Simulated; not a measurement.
Molecular dynamics of GeH₂Se₂Cl₂ (part 2 of 2)

GeH₂Se₂Cl₂, SMILES [Cl][Ge]([Cl])([SeH])[SeH]; RKS revPBE-d4/def2-SVP. The geometry comes from this level: PBE0-D4/def2-TZVP.

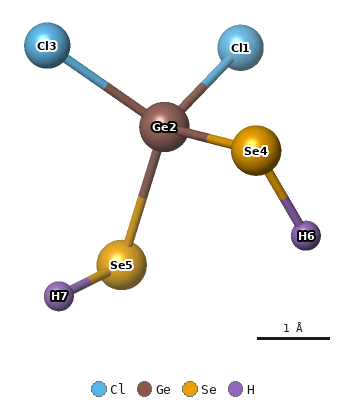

**Figure 1.** The geometry at step 20 of the log (ball-and-stick view, seen at a tilt; atoms are numbered from 1 in the order of the input).

## Trajectory as extended XYZ, continued
```
7
Properties=species:S:1:pos:R:3:forces:R:3 step=9 time_fs=9.0 energy=-212249.20290 temperature=138.6
Cl   -0.5383   -2.4108   -0.4849   -0.2421  -0.6505  -0.2057
Ge    0.1657   -0.5172    0.2317   -0.6274   0.3419  -1.2401
Cl    1.4884   -0.8690    1.8057    1.0486  -0.2700   1.3163
Se   -1.5342    0.7657    1.1420   -0.8068   0.6410  -0.1744
Se    1.2033    0.3866   -1.6582    0.3092   0.5667   0.0421
H    -2.1591    1.1528   -0.1961    0.4178  -0.2987   0.5771
H     1.5960    1.5995   -0.8448   -0.0993  -0.3303  -0.3153
7
Properties=species:S:1:pos:R:3:forces:R:3 step=10 time_fs=10.0 energy=-212249.19761 temperature=130.3
Cl   -0.5379   -2.4095   -0.4863   -0.2401  -0.6422  -0.1983
Ge    0.1663   -0.5162    0.2337   -0.6664   0.3304  -1.3240
Cl    1.4875   -0.8685    1.8041    1.0971  -0.2846   1.3741
Se   -1.5341    0.7648    1.1414   -0.8063   0.6564  -0.1250
Se    1.2026    0.3857   -1.6582    0.2931   0.4992   0.0069
H    -2.1480    1.1700   -0.1938    0.4022  -0.3035   0.5418
H     1.6101    1.5863   -0.8424   -0.0796  -0.2558  -0.2755
7
Properties=species:S:1:pos:R:3:forces:R:3 step=11 time_fs=11.0 energy=-212249.19822 temperature=130.8
Cl   -0.5376   -2.4083   -0.4877   -0.2372  -0.6305  -0.1898
Ge    0.1669   -0.5151    0.2355   -0.6977   0.3141  -1.3932
Cl    1.4869   -0.8680    1.8029    1.1373  -0.2972   1.4205
Se   -1.5342    0.7639    1.1409   -0.7584   0.6367   0.0203
Se    1.2019    0.3849   -1.6582    0.2565   0.3804  -0.0661
H    -2.1331    1.1842   -0.1863    0.3391  -0.2735   0.4066
H     1.6234    1.5707   -0.8428   -0.0397  -0.1300  -0.1984
7
Properties=species:S:1:pos:R:3:forces:R:3 step=12 time_fs=12.0 energy=-212249.19978 temperature=132.8
Cl   -0.5374   -2.4074   -0.4892   -0.2335  -0.6157  -0.1803
Ge    0.1674   -0.5140    0.2371   -0.7206   0.2934  -1.4467
Cl    1.4865   -0.8677    1.8020    1.1686  -0.3077   1.4548
Se   -1.5344    0.7631    1.1404   -0.6705   0.5814   0.2512
Se    1.2013    0.3841   -1.6582    0.2037   0.2283  -0.1656
H    -2.1150    1.1959   -0.1750    0.2361  -0.2084   0.1820
H     1.6363    1.5537   -0.8450    0.0162   0.0287  -0.0953
7
Properties=species:S:1:pos:R:3:forces:R:3 step=13 time_fs=13.0 energy=-212249.19742 temperature=129.2
Cl   -0.5372   -2.4066   -0.4907   -0.2287  -0.5981  -0.1702
Ge    0.1678   -0.5128    0.2385   -0.7343   0.2688  -1.4839
Cl    1.4865   -0.8674    1.8016    1.1905  -0.3159   1.4766
Se   -1.5346    0.7624    1.1399   -0.5572   0.4966   0.5419
Se    1.2006    0.3834   -1.6582    0.1434   0.0701  -0.2736
H    -2.0946    1.2056   -0.1619    0.1075  -0.1141  -0.1060
H     1.6494    1.5371   -0.8481    0.0788   0.1925   0.0152
7
Properties=species:S:1:pos:R:3:forces:R:3 step=14 time_fs=14.0 energy=-212249.18999 temperature=118.2
Cl   -0.5371   -2.4060   -0.4923   -0.2231  -0.5781  -0.1597
Ge    0.1681   -0.5116    0.2397   -0.7385   0.2410  -1.5048
Cl    1.4868   -0.8672    1.8015    1.2025  -0.3217   1.4860
Se   -1.5350    0.7618    1.1394   -0.4419   0.3980   0.8440
Se    1.2000    0.3826   -1.6583    0.0893  -0.0604  -0.3664
H    -2.0731    1.2142   -0.1498   -0.0232  -0.0061  -0.4085
H     1.6633    1.5223   -0.8511    0.1348   0.3273   0.1094
7
Properties=species:S:1:pos:R:3:forces:R:3 step=15 time_fs=15.0 energy=-212249.18167 temperature=106.1
Cl   -0.5371   -2.4055   -0.4939   -0.2165  -0.5561  -0.1492
Ge    0.1684   -0.5104    0.2408   -0.7327   0.2107  -1.5098
Cl    1.4875   -0.8670    1.8019    1.2046  -0.3252   1.4832
Se   -1.5353    0.7612    1.1391   -0.3550   0.3113   1.0876
Se    1.1994    0.3819   -1.6584    0.0566  -0.1313  -0.4209
H    -2.0519    1.2227   -0.1416   -0.1258   0.0900  -0.6549
H     1.6785    1.5106   -0.8530    0.1689   0.4007   0.1639
7
Properties=species:S:1:pos:R:3:forces:R:3 step=16 time_fs=16.0 energy=-212249.17918 temperature=102.8
Cl   -0.5371   -2.4052   -0.4956   -0.2090  -0.5326  -0.1387
Ge    0.1685   -0.5092    0.2416   -0.7169   0.1781  -1.4996
Cl    1.4885   -0.8670    1.8026    1.1966  -0.3263   1.4685
Se   -1.5357    0.7606    1.1389   -0.3234   0.2658   1.2012
Se    1.1989    0.3811   -1.6586    0.0569  -0.1240  -0.4226
H    -2.0318    1.2321   -0.1397   -0.1736   0.1451  -0.7728
H     1.6953    1.5028   -0.8533    0.1694   0.3938   0.1640
7
Properties=species:S:1:pos:R:3:forces:R:3 step=17 time_fs=17.0 energy=-212249.18599 temperature=113.1
Cl   -0.5372   -2.4050   -0.4973   -0.2006  -0.5077  -0.1284
Ge    0.1685   -0.5079    0.2422   -0.6915   0.1435  -1.4751
Cl    1.4898   -0.8671    1.8038    1.1789  -0.3250   1.4423
Se   -1.5362    0.7600    1.1388   -0.3568   0.2809   1.1444
Se    1.1983    0.3803   -1.6588    0.0934  -0.0409  -0.3724
H    -2.0134    1.2429   -0.1452   -0.1566   0.1398  -0.7213
H     1.7137    1.4987   -0.8521    0.1333   0.3093   0.1105
7
Properties=species:S:1:pos:R:3:forces:R:3 step=18 time_fs=18.0 energy=-212249.19881 temperature=132.4
Cl   -0.5373   -2.4050   -0.4991   -0.1914  -0.4816  -0.1183
Ge    0.1684   -0.5066    0.2427   -0.6571   0.1067  -1.4370
Cl    1.4914   -0.8672    1.8053    1.1516  -0.3212   1.4050
Se   -1.5367    0.7595    1.1389   -0.4421   0.3550   0.9315
Se    1.1977    0.3796   -1.6591    0.1593   0.0952  -0.2857
H    -1.9965    1.2550   -0.1576   -0.0876   0.0757  -0.5146
H     1.7334    1.4976   -0.8499    0.0674   0.1703   0.0191
7
Properties=species:S:1:pos:R:3:forces:R:3 step=19 time_fs=19.0 energy=-212249.21042 temperature=150.1
Cl   -0.5375   -2.4051   -0.5008   -0.1816  -0.4543  -0.1083
Ge    0.1682   -0.5053    0.2429   -0.6146   0.0674  -1.3859
Cl    1.4933   -0.8674    1.8072    1.1150  -0.3150   1.3569
Se   -1.5373    0.7591    1.1391   -0.5505   0.4669   0.6233
Se    1.1972    0.3788   -1.6594    0.2408   0.2510  -0.1859
H    -1.9804    1.2679   -0.1749    0.0051  -0.0264  -0.2135
H     1.7537    1.4981   -0.8474   -0.0142   0.0104  -0.0867
7
Properties=species:S:1:pos:R:3:forces:R:3 step=20 time_fs=20.0 energy=-212249.21583 temperature=158.8
Cl   -0.5377   -2.4053   -0.5027   -0.1713  -0.4258  -0.0980
Ge    0.1680   -0.5039    0.2430   -0.5649   0.0254  -1.3225
Cl    1.4956   -0.8677    1.8095    1.0698  -0.3063   1.2986
Se   -1.5379    0.7587    1.1394   -0.6526   0.5877   0.2953
Se    1.1966    0.3780   -1.6597    0.3218   0.3943  -0.0961
H    -1.9643    1.2806   -0.1943    0.0926  -0.1378   0.1060
H     1.7740    1.4987   -0.8458   -0.0956  -0.1374  -0.1833
7
Properties=species:S:1:pos:R:3:forces:R:3 step=21 time_fs=21.0 energy=-212249.21568 temperature=159.3
Cl   -0.5380   -2.4056   -0.5045   -0.1606  -0.3961  -0.0874
Ge    0.1677   -0.5026    0.2429   -0.5090  -0.0198  -1.2475
Cl    1.4981   -0.8682    1.8122    1.0167  -0.2950   1.2306
Se   -1.5386    0.7583    1.1397   -0.7284   0.6921   0.0092
Se    1.1962    0.3773   -1.6600    0.3883   0.5010  -0.0338
H    -1.9472    1.2919   -0.2127    0.1555  -0.2336   0.3818
H     1.7933    1.4980   -0.8459   -0.1625  -0.2486  -0.2530
7
Properties=species:S:1:pos:R:3:forces:R:3 step=22 time_fs=22.0 energy=-212249.21484 temperature=158.8
Cl   -0.5383   -2.4061   -0.5064   -0.1497  -0.3651  -0.0763
Ge    0.1673   -0.5013    0.2426   -0.4478  -0.0684  -1.1615
Cl    1.5009   -0.8686    1.8152    0.9565  -0.2815   1.1538
Se   -1.5394    0.7581    1.1400   -0.7694   0.7642  -0.1974
Se    1.1957    0.3767   -1.6604    0.4299   0.5567  -0.0093
H    -1.9287    1.3010   -0.2274    0.1852  -0.2975   0.5758
H     1.8112    1.4949   -0.8485   -0.2048  -0.3084  -0.2851
7
Properties=species:S:1:pos:R:3:forces:R:3 step=23 time_fs=23.0 energy=-212249.21850 temperature=165.0
Cl   -0.5387   -2.4066   -0.5082   -0.1386  -0.3330  -0.0647
Ge    0.1668   -0.5000    0.2422   -0.3822  -0.1203  -1.0657
Cl    1.5040   -0.8692    1.8185    0.8903  -0.2658   1.0690
Se   -1.5403    0.7579    1.1402   -0.7746   0.7955  -0.3064
Se    1.1954    0.3761   -1.6607    0.4403   0.5551  -0.0269
H    -1.9083    1.3072   -0.2367    0.1809  -0.3212   0.6697
H     1.8270    1.4888   -0.8538   -0.2161  -0.3103  -0.2751
7
Properties=species:S:1:pos:R:3:forces:R:3 step=24 time_fs=24.0 energy=-212249.22878 temperature=181.1
Cl   -0.5391   -2.4073   -0.5101   -0.1274  -0.3000  -0.0526
Ge    0.1663   -0.4986    0.2416   -0.3129  -0.1753  -0.9611
Cl    1.5073   -0.8698    1.8221    0.8189  -0.2483   0.9776
Se   -1.5412    0.7579    1.1405   -0.7476   0.7828  -0.3116
Se    1.1950    0.3756   -1.6611    0.4168   0.4971  -0.0858
H    -1.8862    1.3104   -0.2395    0.1460  -0.3013   0.6571
H     1.8408    1.4798   -0.8617   -0.1938  -0.2550  -0.2236
7
Properties=species:S:1:pos:R:3:forces:R:3 step=25 time_fs=25.0 energy=-212249.24352 temperature=203.8
Cl   -0.5395   -2.4080   -0.5121   -0.1162  -0.2662  -0.0401
Ge    0.1658   -0.4974    0.2409   -0.2408  -0.2328  -0.8493
Cl    1.5109   -0.8705    1.8260    0.7436  -0.2292   0.8809
Se   -1.5423    0.7579    1.1407   -0.6937   0.7257  -0.2134
Se    1.1947    0.3752   -1.6614    0.3608   0.3898  -0.1805
H    -1.8627    1.3107   -0.2361    0.0858  -0.2374   0.5384
H     1.8528    1.4683   -0.8718   -0.1395  -0.1499  -0.1361
7
Properties=species:S:1:pos:R:3:forces:R:3 step=26 time_fs=26.0 energy=-212249.25731 temperature=225.0
Cl   -0.5400   -2.4088   -0.5140   -0.1051  -0.2320  -0.0274
Ge    0.1652   -0.4961    0.2401   -0.1666  -0.2920  -0.7317
Cl    1.5146   -0.8713    1.8301    0.6654  -0.2090   0.7802
Se   -1.5435    0.7581    1.1409   -0.6204   0.6277  -0.0207
Se    1.1945    0.3748   -1.6618    0.2792   0.2484  -0.2996
H    -1.8384    1.3088   -0.2274    0.0076  -0.1327   0.3231
H     1.8635    1.4554   -0.8831   -0.0601  -0.0104  -0.0238
7
Properties=species:S:1:pos:R:3:forces:R:3 step=27 time_fs=27.0 energy=-212249.26461 temperature=236.6
Cl   -0.5405   -2.4096   -0.5160   -0.0939  -0.1977  -0.0147
Ge    0.1646   -0.4949    0.2392   -0.0915  -0.3517  -0.6103
Cl    1.5185   -0.8721    1.8344    0.5851  -0.1879   0.6769
Se   -1.5447    0.7583    1.1411   -0.5377   0.4986   0.2424
Se    1.1943    0.3744   -1.6622    0.1860   0.0969  -0.4256
H    -1.8139    1.3055   -0.2157   -0.0783   0.0027   0.0356
H     1.8735    1.4424   -0.8948    0.0304   0.1391   0.0956
7
Properties=species:S:1:pos:R:3:forces:R:3 step=28 time_fs=28.0 energy=-212249.26349 temperature=235.8
Cl   -0.5410   -2.4105   -0.5179   -0.0829  -0.1638  -0.0023
Ge    0.1640   -0.4937    0.2382   -0.0164  -0.4106  -0.4872
Cl    1.5227   -0.8730    1.8390    0.5037  -0.1664   0.5727
Se   -1.5460    0.7585    1.1413   -0.4586   0.3581   0.5288
Se    1.1941    0.3741   -1.6627    0.1012  -0.0335  -0.5359
H    -1.7901    1.3023   -0.2037   -0.1591   0.1489  -0.2756
H     1.8839    1.4306   -0.9055    0.1120   0.2673   0.1994
7
Properties=species:S:1:pos:R:3:forces:R:3 step=29 time_fs=29.0 energy=-212249.25760 temperature=228.0
Cl   -0.5415   -2.4115   -0.5199   -0.0719  -0.1306   0.0097
Ge    0.1634   -0.4926    0.2371    0.0574  -0.4673  -0.3646
Cl    1.5269   -0.8739    1.8437    0.4220  -0.1446   0.4688
Se   -1.5474    0.7588    1.1416   -0.3967   0.2356   0.7680
Se    1.1940    0.3737   -1.6632    0.0472  -0.1119  -0.6084
H    -1.7679    1.3005   -0.1942   -0.2207   0.2760  -0.5388
H     1.8954    1.4215   -0.9143    0.1628   0.3429   0.2654
7
Properties=species:S:1:pos:R:3:forces:R:3 step=30 time_fs=30.0 energy=-212249.25388 temperature=223.2
Cl   -0.5421   -2.4125   -0.5218   -0.0611  -0.0985   0.0211
Ge    0.1628   -0.4915    0.2360    0.1285  -0.5204  -0.2447
Cl    1.5313   -0.8749    1.8485    0.3406  -0.1229   0.3665
Se   -1.5488    0.7592    1.1419   -0.3618   0.1627   0.8848
Se    1.1938    0.3734   -1.6638    0.0410  -0.1179  -0.6289
H    -1.7477    1.3013   -0.1899   -0.2531   0.3516  -0.6778
H     1.9084    1.4156   -0.9206    0.1660   0.3455   0.2790
```

The run was set up as follows.

## The input
```yaml
crystal:
  periodic: [false, false, false]
  atoms:
    - {symbol: Cl, position_ang: [-0.544415, -2.430381, -0.475106]}
    - {symbol: Ge, position_ang: [0.156658, -0.524489, 0.208248]}
    - {symbol: Cl, position_ang: [1.507543, -0.876556, 1.833694]}
    - {symbol: Se, position_ang: [-1.537255, 0.776734, 1.147891]}
    - {symbol: Se, position_ang: [1.211008, 0.396518, -1.658705]}
    - {symbol: H, position_ang: [-2.183664, 0.934659, -0.163022]}
    - {symbol: H, position_ang: [1.451426, 1.655516, -0.938700]}
basis:
  gaussian: {orbitals: def2-SVP}
hamiltonian: {xc: {name: revPBE}, dispersion: d4}
md: {timestep: 1 fs, n_steps: 30, ensemble: nvt_nose_hoover, temperature: 300, initial_velocities: maxwell_boltzmann, seed: 60}
```

Launched with:
```bash
dft run in.yaml --threads 4 --pin off --events-out ev --progress --plain --max-ram 11315MiB
```

## Key numbers

- outcome: finished
- mean temperature over the second half: 174 K
- trajectory: 30 steps, 30 fs
- ensemble: nvt_nose_hoover
- temperature in the input: 300 K
- time step: 1 fs
- potential energy (last step): −212249.2539 eV
- mean-field energy (last step): −212248.5173 eV
- dispersion energy (last step): −0.7367 eV
- SCF solution under orbital rotations (last step): stable
- largest force (length of the vector) (last step): 0.970 eV/Å
- dipole moment (last step): 2.33 D
- hardware: 4 threads of AMD EPYC, 31 GiB of memory available, shared host
- wall time: 80 s (CPU time 5 min)
- peak memory: 0.27 GiB

So short a trajectory is not equilibrated. The mean temperature stays far from the 300 K of the thermostat over the second half: the run isn't equilibrated.
